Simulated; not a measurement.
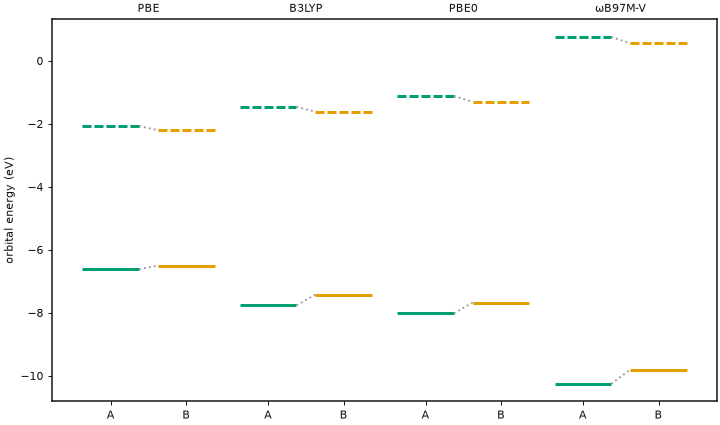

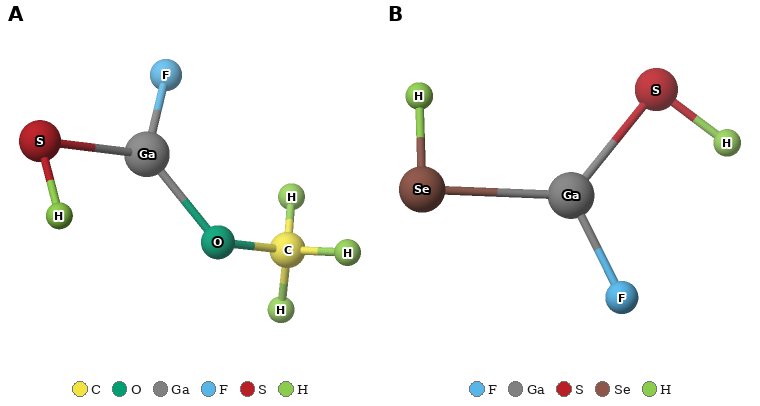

One change: A, CH₄FGaOS (SMILES C[O][Ga]([F])[SH]), becomes B, GaH₂SeSF (SMILES [F][Ga]([SH])[SeH]). CH₃O (bound through O) on Ga is replaced by SeH. HOMO (solid) and LUMO (dashed) computed in def2-TZVPP at PBE0-D4/def2-TZVP geometries, both minima by their frequencies, gas phase. Empty levels above zero depend strongly on the basis.

What does the change do to HOMO and LUMO?

PBE: the HOMO rises by 0.11 eV, the LUMO falls by 0.13 eV, and the separation goes from 4.54 to 4.31 eV. B3LYP: the HOMO rises by 0.34 eV, the LUMO falls by 0.16 eV, and the separation goes from 6.31 to 5.80 eV. PBE0: the HOMO rises by 0.34 eV, the LUMO falls by 0.19 eV, and the separation goes from 6.90 to 6.37 eV. ωB97M-V: the HOMO rises by 0.46 eV, the LUMO falls by 0.21 eV, and the separation goes from 11.02 to 10.36 eV.

Do the functionals agree on the effect?

They agree on the direction for both levels; the HOMO shift lies between 0.11 and 0.46 eV and the LUMO shift between −0.21 and −0.13 eV, while the separations themselves differ by up to 6.5 eV between functionals.

Caveats: one conformer of each flexible molecule.
